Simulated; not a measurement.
# States layer by layer in honeycomb SnTe bilayer

The density of states of honeycomb SnTe bilayer, projected onto the atoms of each layer (PBE-D3(BJ), 42 × 42 k-points in the plane). Symbols along the top name the layers, the dashed line is the valence edge. The brightest or darkest 1 % of values share one colour.

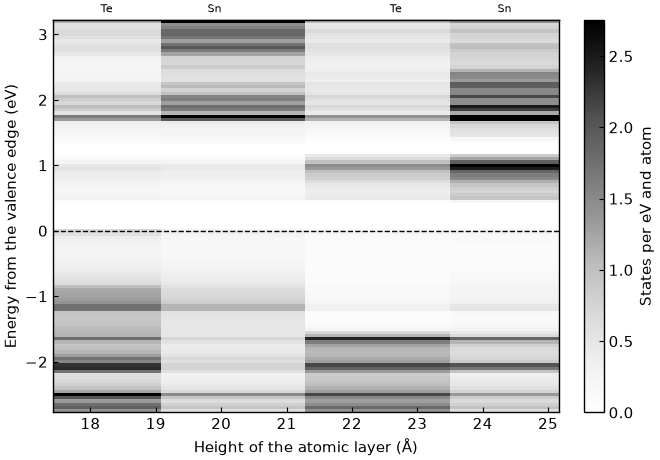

On this mesh of k-points the gap is 0.45 eV, and no layer has states in it. In the top 1 eV of the valence band the Te layer at 18.2 Å has the most states per atom (0.53 per eV), in the lowest 1 eV of the conduction band the Sn layer at 24.3 Å (0.99). Spin–orbit coupling is left out. Whether such a sheet can be made isn't tested here.

Values given without a source come from calculations.

The run (SCF, bands and DOS, PBE-D3(BJ), SnTe, 4 atoms, k-mesh 42×42×1, cutoff 420 eV) took 3 min on 4 threads of Arm Neoverse V1, shared host.
